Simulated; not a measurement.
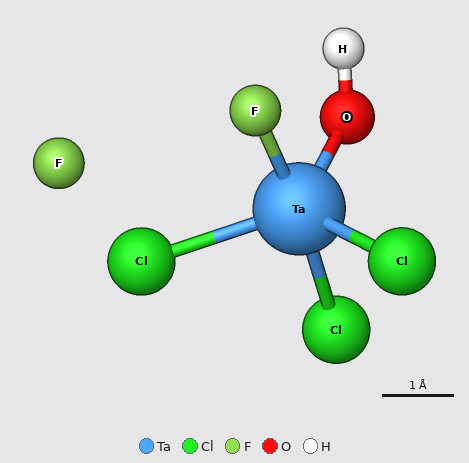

The structure as given in the input (ball-and-stick view, seen at a tilt). Sticks mark near contacts.

TaHCl3OF2: molecular dynamics (part 1 of 4)

System: TaHCl3OF2, multiplicity 2.
Method: UKS PBE/def2-SVP.

It belongs to a series of runs on one base structure; here: dynamics from the highest image of the converged band.

**What the program printed**
```
Engine: dft, aarch64-unknown-linux-gnu
Functional definition: PBE
  parameter kappa = 0.804
  parameter beta = 0.06672455060314922
  exchange = pbe_x(kappa = kappa, mu = beta*pi^2/3)
  correlation = pbe_c(beta = beta)
1386 factors; their error is unknown
mean field evaluation 1: about -46570.1335 eV, gradient 5.7e1 eV
mean field evaluation 2: about -46047.7379 eV, gradient 2.4e2 eV
mean field evaluation 4: about -46579.5386 eV, gradient 2.8e1 eV
mean field evaluation 8: about -46583.1323 eV, gradient 9.3e-1 eV
mean field evaluation 16: about -46583.0556 eV, gradient 1.1e-2 eV
mean field evaluation 32: about -46583.0195 eV, gradient 2.5e0 eV
mean field -46583.05563227 eV, -1711.8957193569 hartree, gradient 5.4e-5 eV, S^2 0.751536; 4 other end points of the search recorded, 0 dependent functions left out
the calculation of the forces begins
reference -46583.05569527 eV, -1711.8957216721 hartree; 46, 45 occupied and 87, 88 virtual orbitals, 1386 factors
md step     0: t =     0.00 fs  T =   100.0 K  F+E_penalty+E_count = -46583.05563227 eV  E_kin = 0.077556 eV  conserved = -46582.97807627 eV  (95 SCF iters)
these checks for a lower state are left out or cut short: starts, cluster_reference, orbital_swaps, neighbouring_geometries, increment
1386 factors; their error is unknown
mean field -46583.05436858 eV, -1711.8956729172 hartree, gradient 1.4e-5 eV, S^2 0.751538; 0 other end points of the search recorded, 0 dependent functions left out
the calculation of the forces begins
reference -46583.05443156 eV, -1711.8956752316 hartree; 46, 45 occupied and 87, 88 virtual orbitals, 1386 factors
md step     1: t =     0.50 fs  T =    98.4 K  F+E_penalty+E_count = -46583.05436858 eV  E_kin = 0.076337 eV  conserved = -46582.97803156 eV  (39 SCF iters)
[... from here on the SCF iterations and repeated set-up lines of each step are left out, up to the last step ...]
md step     2: t =     1.00 fs  T =    94.4 K  F+E_penalty+E_count = -46583.05112920 eV  E_kin = 0.073190 eV  conserved = -46582.97793944 eV  (39 SCF iters)
md step     3: t =     1.50 fs  T =    89.6 K  F+E_penalty+E_count = -46583.04731824 eV  E_kin = 0.069476 eV  conserved = -46582.97784265 eV  (38 SCF iters)
md step     4: t =     2.00 fs  T =    85.9 K  F+E_penalty+E_count = -46583.04443661 eV  E_kin = 0.066658 eV  conserved = -46582.97777898 eV  (38 SCF iters)
md step     5: t =     2.50 fs  T =    84.7 K  F+E_penalty+E_count = -46583.04347960 eV  E_kin = 0.065709 eV  conserved = -46582.97777082 eV  (38 SCF iters)
md step     6: t =     3.00 fs  T =    86.1 K  F+E_penalty+E_count = -46583.04457533 eV  E_kin = 0.066754 eV  conserved = -46582.97782091 eV  (36 SCF iters)
md step     7: t =     3.50 fs  T =    89.0 K  F+E_penalty+E_count = -46583.04694162 eV  E_kin = 0.069030 eV  conserved = -46582.97791159 eV  (38 SCF iters)
md step     8: t =     4.00 fs  T =    91.8 K  F+E_penalty+E_count = -46583.04916992 eV  E_kin = 0.071162 eV  conserved = -46582.97800820 eV  (38 SCF iters)
md step     9: t =     4.50 fs  T =    92.5 K  F+E_penalty+E_count = -46583.04977869 eV  E_kin = 0.071711 eV  conserved = -46582.97806796 eV  (38 SCF iters)
md step    10: t =     5.00 fs  T =    90.0 K  F+E_penalty+E_count = -46583.04788316 eV  E_kin = 0.069826 eV  conserved = -46582.97805669 eV  (37 SCF iters)
md step    11: t =     5.50 fs  T =    84.8 K  F+E_penalty+E_count = -46583.04370930 eV  E_kin = 0.065739 eV  conserved = -46582.97797054 eV  (38 SCF iters)
md step    12: t =     6.00 fs  T =    78.4 K  F+E_penalty+E_count = -46583.03862737 eV  E_kin = 0.060779 eV  conserved = -46582.97784794 eV  (38 SCF iters)
md step    13: t =     6.50 fs  T =    73.2 K  F+E_penalty+E_count = -46583.03454230 eV  E_kin = 0.056787 eV  conserved = -46582.97775572 eV  (38 SCF iters)
md step    14: t =     7.00 fs  T =    71.1 K  F+E_penalty+E_count = -46583.03287284 eV  E_kin = 0.055124 eV  conserved = -46582.97774863 eV  (37 SCF iters)
md step    15: t =     7.50 fs  T =    72.1 K  F+E_penalty+E_count = -46583.03372814 eV  E_kin = 0.055898 eV  conserved = -46582.97783053 eV  (37 SCF iters)
md step    16: t =     8.00 fs  T =    74.7 K  F+E_penalty+E_count = -46583.03584991 eV  E_kin = 0.057898 eV  conserved = -46582.97795154 eV  (39 SCF iters)
md step    17: t =     8.50 fs  T =    76.5 K  F+E_penalty+E_count = -46583.03736156 eV  E_kin = 0.059318 eV  conserved = -46582.97804384 eV  (39 SCF iters)
md step    18: t =     9.00 fs  T =    75.7 K  F+E_penalty+E_count = -46583.03680134 eV  E_kin = 0.058737 eV  conserved = -46582.97806391 eV  (38 SCF iters)
md step    19: t =     9.50 fs  T =    71.9 K  F+E_penalty+E_count = -46583.03380665 eV  E_kin = 0.055796 eV  conserved = -46582.97801058 eV  (38 SCF iters)
md step    20: t =    10.00 fs  T =    66.1 K  F+E_penalty+E_count = -46583.02915969 eV  E_kin = 0.051244 eV  conserved = -46582.97791525 eV  (39 SCF iters)
md step    21: t =    10.50 fs  T =    60.0 K  F+E_penalty+E_count = -46583.02431836 eV  E_kin = 0.046498 eV  conserved = -46582.97782075 eV  (38 SCF iters)
md step    22: t =    11.00 fs  T =    55.4 K  F+E_penalty+E_count = -46583.02074960 eV  E_kin = 0.042986 eV  conserved = -46582.97776317 eV  (39 SCF iters)
md step    23: t =    11.50 fs  T =    53.6 K  F+E_penalty+E_count = -46583.01935180 eV  E_kin = 0.041589 eV  conserved = -46582.97776271 eV  (38 SCF iters)
md step    24: t =    12.00 fs  T =    54.6 K  F+E_penalty+E_count = -46583.02013195 eV  E_kin = 0.042313 eV  conserved = -46582.97781942 eV  (37 SCF iters)
md step    25: t =    12.50 fs  T =    57.1 K  F+E_penalty+E_count = -46583.02220536 eV  E_kin = 0.044292 eV  conserved = -46582.97791308 eV  (38 SCF iters)
md step    26: t =    13.00 fs  T =    59.5 K  F+E_penalty+E_count = -46583.02411812 eV  E_kin = 0.046110 eV  conserved = -46582.97800770 eV  (37 SCF iters)
md step    27: t =    13.50 fs  T =    59.8 K  F+E_penalty+E_count = -46583.02442330 eV  E_kin = 0.046363 eV  conserved = -46582.97806056 eV  (38 SCF iters)
md step    28: t =    14.00 fs  T =    57.1 K  F+E_penalty+E_count = -46583.02234601 eV  E_kin = 0.044306 eV  conserved = -46582.97804027 eV  (38 SCF iters)
md step    29: t =    14.50 fs  T =    52.0 K  F+E_penalty+E_count = -46583.01825251 eV  E_kin = 0.040305 eV  conserved = -46582.97794798 eV  (38 SCF iters)
md step    30: t =    15.00 fs  T =    46.1 K  F+E_penalty+E_count = -46583.01360678 eV  E_kin = 0.035780 eV  conserved = -46582.97782658 eV  (38 SCF iters)
md step    31: t =    15.50 fs  T =    42.0 K  F+E_penalty+E_count = -46583.01029258 eV  E_kin = 0.032549 eV  conserved = -46582.97774368 eV  (38 SCF iters)
md step    32: t =    16.00 fs  T =    41.0 K  F+E_penalty+E_count = -46583.00958429 eV  E_kin = 0.031835 eV  conserved = -46582.97774923 eV  (39 SCF iters)
md step    33: t =    16.50 fs  T =    43.3 K  F+E_penalty+E_count = -46583.01139688 eV  E_kin = 0.033557 eV  conserved = -46582.97783984 eV  (38 SCF iters)
md step    34: t =    17.00 fs  T =    46.9 K  F+E_penalty+E_count = -46583.01433610 eV  E_kin = 0.036375 eV  conserved = -46582.97796141 eV  (37 SCF iters)
md step    35: t =    17.50 fs  T =    49.6 K  F+E_penalty+E_count = -46583.01651225 eV  E_kin = 0.038465 eV  conserved = -46582.97804727 eV  (37 SCF iters)
md step    36: t =    18.00 fs  T =    49.6 K  F+E_penalty+E_count = -46583.01655683 eV  E_kin = 0.038498 eV  conserved = -46582.97805902 eV  (37 SCF iters)
md step    37: t =    18.50 fs  T =    46.7 K  F+E_penalty+E_count = -46583.01423421 eV  E_kin = 0.036234 eV  conserved = -46582.97800001 eV  (37 SCF iters)
md step    38: t =    19.00 fs  T =    41.9 K  F+E_penalty+E_count = -46583.01041598 eV  E_kin = 0.032512 eV  conserved = -46582.97790384 eV  (37 SCF iters)
md step    39: t =    19.50 fs  T =    37.1 K  F+E_penalty+E_count = -46583.00657554 eV  E_kin = 0.028763 eV  conserved = -46582.97781303 eV  (39 SCF iters)
md step    40: t =    20.00 fs  T =    34.0 K  F+E_penalty+E_count = -46583.00412378 eV  E_kin = 0.026362 eV  conserved = -46582.97776191 eV  (39 SCF iters)
md step    41: t =    20.50 fs  T =    33.6 K  F+E_penalty+E_count = -46583.00385838 eV  E_kin = 0.026090 eV  conserved = -46582.97776844 eV  (39 SCF iters)
md step    42: t =    21.00 fs  T =    35.9 K  F+E_penalty+E_count = -46583.00567694 eV  E_kin = 0.027847 eV  conserved = -46582.97783042 eV  (38 SCF iters)
md step    43: t =    21.50 fs  T =    39.6 K  F+E_penalty+E_count = -46583.00861285 eV  E_kin = 0.030687 eV  conserved = -46582.97792585 eV  (37 SCF iters)
md step    44: t =    22.00 fs  T =    42.8 K  F+E_penalty+E_count = -46583.01118678 eV  E_kin = 0.033169 eV  conserved = -46582.97801766 eV  (38 SCF iters)
md step    45: t =    22.50 fs  T =    43.8 K  F+E_penalty+E_count = -46583.01199767 eV  E_kin = 0.033934 eV  conserved = -46582.97806375 eV  (38 SCF iters)
md step    46: t =    23.00 fs  T =    41.7 K  F+E_penalty+E_count = -46583.01037681 eV  E_kin = 0.032341 eV  conserved = -46582.97803539 eV  (38 SCF iters)
md step    47: t =    23.50 fs  T =    37.2 K  F+E_penalty+E_count = -46583.00681388 eV  E_kin = 0.028876 eV  conserved = -46582.97793780 eV  (38 SCF iters)
md step    48: t =    24.00 fs  T =    32.3 K  F+E_penalty+E_count = -46583.00284990 eV  E_kin = 0.025032 eV  conserved = -46582.97781754 eV  (99 SCF iters)
md step    49: t =    24.50 fs  T =    29.1 K  F+E_penalty+E_count = -46583.00034801 eV  E_kin = 0.022606 eV  conserved = -46582.97774197 eV  (38 SCF iters)
md step    50: t =    25.00 fs  T =    29.3 K  F+E_penalty+E_count = -46583.00046945 eV  E_kin = 0.022713 eV  conserved = -46582.97775654 eV  (39 SCF iters)
md step    51: t =    25.50 fs  T =    32.4 K  F+E_penalty+E_count = -46583.00299086 eV  E_kin = 0.025139 eV  conserved = -46582.97785219 eV  (38 SCF iters)
md step    52: t =    26.00 fs  T =    36.7 K  F+E_penalty+E_count = -46583.00644027 eV  E_kin = 0.028468 eV  conserved = -46582.97797207 eV  (38 SCF iters)
md step    53: t =    26.50 fs  T =    39.8 K  F+E_penalty+E_count = -46583.00895332 eV  E_kin = 0.030902 eV  conserved = -46582.97805123 eV  (39 SCF iters)
md step    54: t =    27.00 fs  T =    40.2 K  F+E_penalty+E_count = -46583.00926626 eV  E_kin = 0.031211 eV  conserved = -46582.97805517 eV  (39 SCF iters)
md step    55: t =    27.50 fs  T =    37.7 K  F+E_penalty+E_count = -46583.00726665 eV  E_kin = 0.029276 eV  conserved = -46582.97799087 eV  (39 SCF iters)
md step    56: t =    28.00 fs  T =    33.5 K  F+E_penalty+E_count = -46583.00391185 eV  E_kin = 0.026019 eV  conserved = -46582.97789316 eV  (38 SCF iters)
md step    57: t =    28.50 fs  T =    29.5 K  F+E_penalty+E_count = -46583.00069993 eV  E_kin = 0.022895 eV  conserved = -46582.97780459 eV  (38 SCF iters)
md step    58: t =    29.00 fs  T =    27.4 K  F+E_penalty+E_count = -46582.99900921 eV  E_kin = 0.021251 eV  conserved = -46582.97775786 eV  (38 SCF iters)
md step    59: t =    29.50 fs  T =    28.1 K  F+E_penalty+E_count = -46582.99957055 eV  E_kin = 0.021802 eV  conserved = -46582.97776903 eV  (38 SCF iters)
md step    60: t =    30.00 fs  T =    31.4 K  F+E_penalty+E_count = -46583.00220900 eV  E_kin = 0.024375 eV  conserved = -46582.97783429 eV  (37 SCF iters)
md step    61: t =    30.50 fs  T =    36.1 K  F+E_penalty+E_count = -46583.00590634 eV  E_kin = 0.027976 eV  conserved = -46582.97793029 eV  (38 SCF iters)
md step    62: t =    31.00 fs  T =    40.2 K  F+E_penalty+E_count = -46583.00917433 eV  E_kin = 0.031155 eV  conserved = -46582.97801953 eV  (37 SCF iters)
md step    63: t =    31.50 fs  T =    42.0 K  F+E_penalty+E_count = -46583.01065417 eV  E_kin = 0.032594 eV  conserved = -46582.97806015 eV  (37 SCF iters)
md step    64: t =    32.00 fs  T =    40.9 K  F+E_penalty+E_count = -46583.00976109 eV  E_kin = 0.031735 eV  conserved = -46582.97802576 eV  (37 SCF iters)
md step    65: t =    32.50 fs  T =    37.6 K  F+E_penalty+E_count = -46583.00707464 eV  E_kin = 0.029150 eV  conserved = -46582.97792485 eV  (38 SCF iters)
md step    66: t =    33.00 fs  T =    34.0 K  F+E_penalty+E_count = -46583.00418230 eV  E_kin = 0.026376 eV  conserved = -46582.97780662 eV  (38 SCF iters)
md step    67: t =    33.50 fs  T =    32.5 K  F+E_penalty+E_count = -46583.00291387 eV  E_kin = 0.025176 eV  conserved = -46582.97773769 eV  (38 SCF iters)
md step    68: t =    34.00 fs  T =    34.3 K  F+E_penalty+E_count = -46583.00432707 eV  E_kin = 0.026567 eV  conserved = -46582.97775999 eV  (37 SCF iters)
md step    69: t =    34.50 fs  T =    39.0 K  F+E_penalty+E_count = -46583.00808011 eV  E_kin = 0.030220 eV  conserved = -46582.97786004 eV  (38 SCF iters)
md step    70: t =    35.00 fs  T =    44.7 K  F+E_penalty+E_count = -46583.01263362 eV  E_kin = 0.034655 eV  conserved = -46582.97797909 eV  (39 SCF iters)
md step    71: t =    35.50 fs  T =    49.1 K  F+E_penalty+E_count = -46583.01613598 eV  E_kin = 0.038082 eV  conserved = -46582.97805376 eV  (38 SCF iters)
md step    72: t =    36.00 fs  T =    50.7 K  F+E_penalty+E_count = -46583.01739408 eV  E_kin = 0.039341 eV  conserved = -46582.97805276 eV  (39 SCF iters)
md step    73: t =    36.50 fs  T =    49.5 K  F+E_penalty+E_count = -46583.01637535 eV  E_kin = 0.038390 eV  conserved = -46582.97798569 eV  (39 SCF iters)
md step    74: t =    37.00 fs  T =    46.7 K  F+E_penalty+E_count = -46583.01408470 eV  E_kin = 0.036196 eV  conserved = -46582.97788864 eV  (39 SCF iters)
md step    75: t =    37.50 fs  T =    44.1 K  F+E_penalty+E_count = -46583.01201691 eV  E_kin = 0.034214 eV  conserved = -46582.97780308 eV  (39 SCF iters)
md step    76: t =    38.00 fs  T =    43.5 K  F+E_penalty+E_count = -46583.01150347 eV  E_kin = 0.033742 eV  conserved = -46582.97776101 eV  (38 SCF iters)
md step    77: t =    38.50 fs  T =    45.7 K  F+E_penalty+E_count = -46583.01320174 eV  E_kin = 0.035424 eV  conserved = -46582.97777725 eV  (36 SCF iters)
md step    78: t =    39.00 fs  T =    50.3 K  F+E_penalty+E_count = -46583.01685893 eV  E_kin = 0.039013 eV  conserved = -46582.97784625 eV  (38 SCF iters)
md step    79: t =    39.50 fs  T =    56.0 K  F+E_penalty+E_count = -46583.02139777 eV  E_kin = 0.043454 eV  conserved = -46582.97794371 eV  (38 SCF iters)
md step    80: t =    40.00 fs  T =    61.0 K  F+E_penalty+E_count = -46583.02530640 eV  E_kin = 0.047275 eV  conserved = -46582.97803141 eV  (38 SCF iters)
md step    81: t =    40.50 fs  T =    63.4 K  F+E_penalty+E_count = -46583.02724669 eV  E_kin = 0.049178 eV  conserved = -46582.97806831 eV  (38 SCF iters)
md step    82: t =    41.00 fs  T =    62.7 K  F+E_penalty+E_count = -46583.02668929 eV  E_kin = 0.048660 eV  conserved = -46582.97802966 eV  (37 SCF iters)
md step    83: t =    41.50 fs  T =    59.8 K  F+E_penalty+E_count = -46583.02427589 eV  E_kin = 0.046349 eV  conserved = -46582.97792654 eV  (38 SCF iters)
md step    84: t =    42.00 fs  T =    56.5 K  F+E_penalty+E_count = -46583.02162277 eV  E_kin = 0.043813 eV  conserved = -46582.97781009 eV  (38 SCF iters)
md step    85: t =    42.50 fs  T =    55.2 K  F+E_penalty+E_count = -46583.02052709 eV  E_kin = 0.042781 eV  conserved = -46582.97774641 eV  (37 SCF iters)
md step    86: t =    43.00 fs  T =    57.0 K  F+E_penalty+E_count = -46583.02196185 eV  E_kin = 0.044187 eV  conserved = -46582.97777466 eV  (38 SCF iters)
md step    87: t =    43.50 fs  T =    61.4 K  F+E_penalty+E_count = -46583.02549413 eV  E_kin = 0.047617 eV  conserved = -46582.97787762 eV  (39 SCF iters)
md step    88: t =    44.00 fs  T =    66.5 K  F+E_penalty+E_count = -46583.02954013 eV  E_kin = 0.051545 eV  conserved = -46582.97799514 eV  (38 SCF iters)
md step    89: t =    44.50 fs  T =    69.9 K  F+E_penalty+E_count = -46583.03227154 eV  E_kin = 0.054206 eV  conserved = -46582.97806528 eV  (39 SCF iters)
md step    90: t =    45.00 fs  T =    70.3 K  F+E_penalty+E_count = -46583.03256600 eV  E_kin = 0.054507 eV  conserved = -46582.97805937 eV  (39 SCF iters)
md step    91: t =    45.50 fs  T =    67.7 K  F+E_penalty+E_count = -46583.03046900 eV  E_kin = 0.052480 eV  conserved = -46582.97798916 eV  (39 SCF iters)
md step    92: t =    46.00 fs  T =    63.4 K  F+E_penalty+E_count = -46583.02703709 eV  E_kin = 0.049146 eV  conserved = -46582.97789149 eV  (39 SCF iters)
md step    93: t =    46.50 fs  T =    59.3 K  F+E_penalty+E_count = -46583.02377710 eV  E_kin = 0.045970 eV  conserved = -46582.97780745 eV  (39 SCF iters)
md step    94: t =    47.00 fs  T =    57.0 K  F+E_penalty+E_count = -46583.02199808 eV  E_kin = 0.044230 eV  conserved = -46582.97776824 eV  (38 SCF iters)
md step    95: t =    47.50 fs  T =    57.4 K  F+E_penalty+E_count = -46583.02231515 eV  E_kin = 0.044528 eV  conserved = -46582.97778701 eV  (38 SCF iters)
md step    96: t =    48.00 fs  T =    60.1 K  F+E_penalty+E_count = -46583.02443418 eV  E_kin = 0.046577 eV  conserved = -46582.97785756 eV  (38 SCF iters)
md step    97: t =    48.50 fs  T =    63.6 K  F+E_penalty+E_count = -46583.02725436 eV  E_kin = 0.049300 eV  conserved = -46582.97795449 eV  (38 SCF iters)
md step    98: t =    49.00 fs  T =    66.1 K  F+E_penalty+E_count = -46583.02927377 eV  E_kin = 0.051235 eV  conserved = -46582.97803918 eV  (38 SCF iters)
md step    99: t =    49.50 fs  T =    65.9 K  F+E_penalty+E_count = -46583.02920367 eV  E_kin = 0.051133 eV  conserved = -46582.97807103 eV  (38 SCF iters)
md step   100: t =    50.00 fs  T =    62.6 K  F+E_penalty+E_count = -46583.02659532 eV  E_kin = 0.048568 eV  conserved = -46582.97802691 eV  (99 SCF iters)
md step   101: t =    50.50 fs  T =    57.1 K  F+E_penalty+E_count = -46583.02217640 eV  E_kin = 0.044256 eV  conserved = -46582.97792030 eV  (38 SCF iters)
md step   102: t =    51.00 fs  T =    51.3 K  F+E_penalty+E_count = -46583.01761882 eV  E_kin = 0.039815 eV  conserved = -46582.97780382 eV  (38 SCF iters)
md step   103: t =    51.50 fs  T =    47.7 K  F+E_penalty+E_count = -46583.01472167 eV  E_kin = 0.036978 eV  conserved = -46582.97774338 eV  (38 SCF iters)
md step   104: t =    52.00 fs  T =    47.2 K  F+E_penalty+E_count = -46583.01441300 eV  E_kin = 0.036638 eV  conserved = -46582.97777522 eV  (38 SCF iters)
md step   105: t =    52.50 fs  T =    49.4 K  F+E_penalty+E_count = -46583.01620802 eV  E_kin = 0.038329 eV  conserved = -46582.97787911 eV  (39 SCF iters)
md step   106: t =    53.00 fs  T =    52.2 K  F+E_penalty+E_count = -46583.01850733 eV  E_kin = 0.040513 eV  conserved = -46582.97799406 eV  (39 SCF iters)
md step   107: t =    53.50 fs  T =    53.5 K  F+E_penalty+E_count = -46583.01951931 eV  E_kin = 0.041460 eV  conserved = -46582.97805972 eV  (39 SCF iters)
md step   108: t =    54.00 fs  T =    51.8 K  F+E_penalty+E_count = -46583.01819169 eV  E_kin = 0.040143 eV  conserved = -46582.97804902 eV  (39 SCF iters)
md step   109: t =    54.50 fs  T =    47.3 K  F+E_penalty+E_count = -46583.01464185 eV  E_kin = 0.036666 eV  conserved = -46582.97797577 eV  (39 SCF iters)
md step   110: t =    55.00 fs  T =    41.4 K  F+E_penalty+E_count = -46583.00997202 eV  E_kin = 0.032095 eV  conserved = -46582.97787740 eV  (39 SCF iters)
md step   111: t =    55.50 fs  T =    36.0 K  F+E_penalty+E_count = -46583.00569887 eV  E_kin = 0.027904 eV  conserved = -46582.97779463 eV  (40 SCF iters)
md step   112: t =    56.00 fs  T =    32.7 K  F+E_penalty+E_count = -46583.00311076 eV  E_kin = 0.025353 eV  conserved = -46582.97775780 eV  (40 SCF iters)
md step   113: t =    56.50 fs  T =    32.2 K  F+E_penalty+E_count = -46583.00278509 eV  E_kin = 0.025006 eV  conserved = -46582.97777904 eV  (40 SCF iters)
md step   114: t =    57.00 fs  T =    34.2 K  F+E_penalty+E_count = -46583.00438915 eV  E_kin = 0.026538 eV  conserved = -46582.97785123 eV  (38 SCF iters)
```

Run time: the PBE/def2-SVP dynamics run behind this (8 atoms in its input) took 10 min of wall time on 4 threads of Arm Neoverse V2, with a peak memory of 0.26 GiB. Launch command: `dft run input.yaml --threads 4 --pin off --max-ram 5120MiB --backend cpu --events-out ev --progress --plain --runs-dir out`. The host was shared with other jobs. The program was a development build.
